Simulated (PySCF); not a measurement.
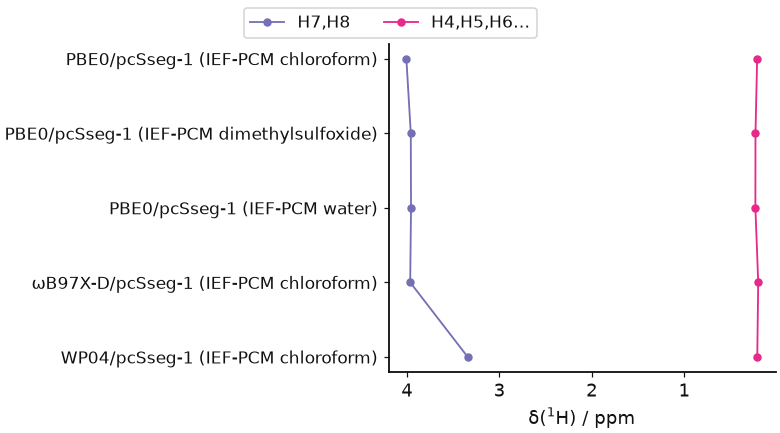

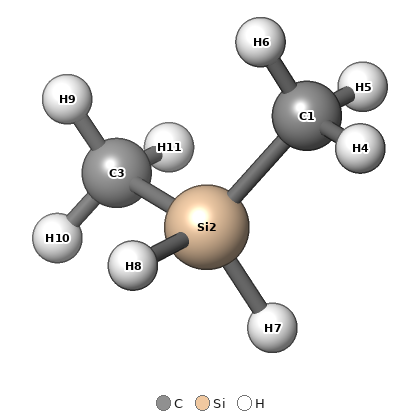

GIAO ¹H shifts of C₂H₈Si (dimethylsilane), SMILES C[SiH2]C at several levels, one geometry, PySCF 2.14.0, at a PBE0-D3(BJ)/def2-SVP geometry (no frequency check); values of one conformer, averaged over methyl-type rotors and exact or near symmetry; each against TMS at the same level.

Question: Which of the plotted signals depends most on the level, and by how much?

Answer: That of H7 and H8: from 3.34 ppm (WP04/pcSseg-1 (IEF-PCM chloroform)) to 4.00 ppm (PBE0/pcSseg-1 (IEF-PCM chloroform)), a spread of 0.66 ppm. The steadiest, H4, H5, H6, H9, H10 and H11, moves by 0.03 ppm.

Question: Do all levels give the signals in the same order?

Answer: Yes, the order of the signals is the same at every level.

Cost: 5 timed runs behind this (inputs of 11 atoms) took 13 to 17 s of wall time each (median 13 s), on one thread (processor not recorded). Of these: WP04/pcSseg-1 NMR shielding, 13 s; PBE0/pcSseg-1 NMR shielding (3 runs), 13 to 17 s each. Each time covers all that its run computed.
